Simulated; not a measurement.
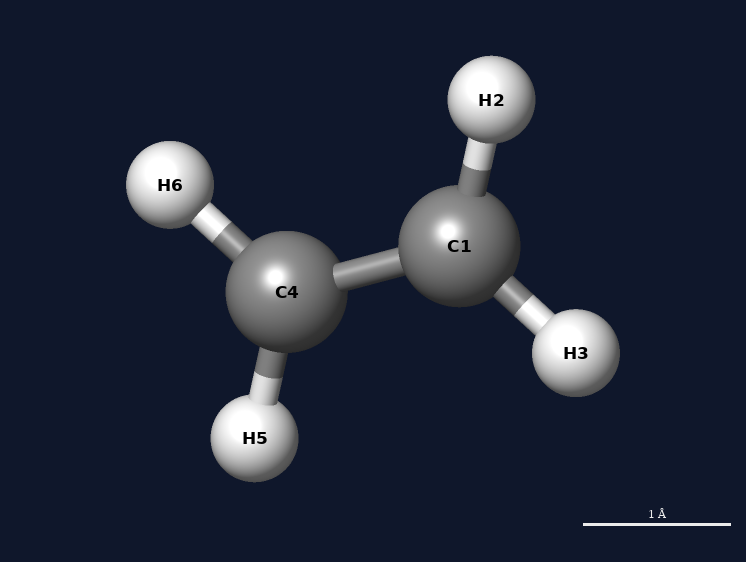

Atoms carry their numbers in the input. Computed geometry: PBE0-D4/def2-TZVP optimisation.

Give the bond lengths.

```json
{"bond": "C1–H2", "length (Å)": "1.085"}
{"bond": "C1–H3", "length (Å)": "1.085"}
{"bond": "C1–C4", "length (Å)": "1.323"}
{"bond": "C4–H5", "length (Å)": "1.085"}
{"bond": "C4–H6", "length (Å)": "1.085"}
```

Run time: the PBE0-D4/def2-TZVP relaxation behind this (6 atoms in its input) took 3.1 s on 4 threads (processor not recorded). The program was a development build.
